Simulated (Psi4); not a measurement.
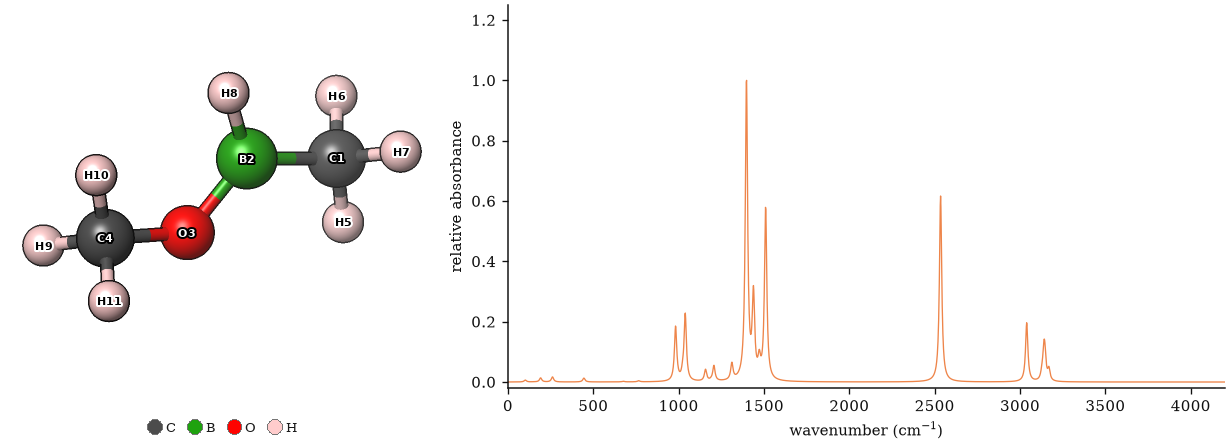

Infrared spectrum of C₂H₇BO, SMILES CBOC. Unscaled harmonic wavenumbers and double-harmonic intensities, PBE0/def2-SVP (dispersion D4) in Psi4 1.11, at a geometry relaxed at this level, isolated molecule. Lorentzian lines of 16 cm⁻¹ full width. Close modes add up in the curve.

Question: Which lines are the most intense?

Answer: 1397.2 cm⁻¹ (280.4 km/mol), 2534.4 cm⁻¹ (173.5 km/mol) and 1509.6 cm⁻¹ (161.1 km/mol).

Question: List the modes.

Answer:
| cm⁻¹ | km/mol |
| --- | --- |
| 101.4 | 1.8 |
| 149.7 | 0.2 |
| 191.4 | 3.8 |
| 261.0 | 4.7 |
| 444.9 | 3.6 |
| 675.3 | 0.6 |
| 765.7 | 1.0 |
| 982.2 | 50.8 |
| 1024.1 | 5.6 |
| 1038.6 | 62.0 |
| 1157.5 | 10.7 |
| 1189.9 | 0.7 |
| 1206.5 | 14.3 |
| 1311.7 | 15.3 |
| 1397.2 | 280.4 |
| 1431.7 | 4.8 |
| 1438.5 | 73.9 |
| 1469.3 | 4.2 |
| 1473.2 | 12.6 |
| 1509.6 | 161.1 |
| 2534.4 | 173.5 |
| 3039.0 | 54.7 |
| 3047.9 | 0.5 |
| 3128.0 | 5.2 |
| 3139.3 | 22.4 |
| 3145.3 | 20.5 |
| 3169.1 | 10.5 |

Caveats: double-zeta basis; one conformer of a flexible molecule.

Cost: the Psi4 run behind this (11 atoms in its input) needed 6.2 min (wall time) on one thread of Intel Xeon 6975P-C (Granite Rapids). The host was shared with other jobs, which can slow a run.
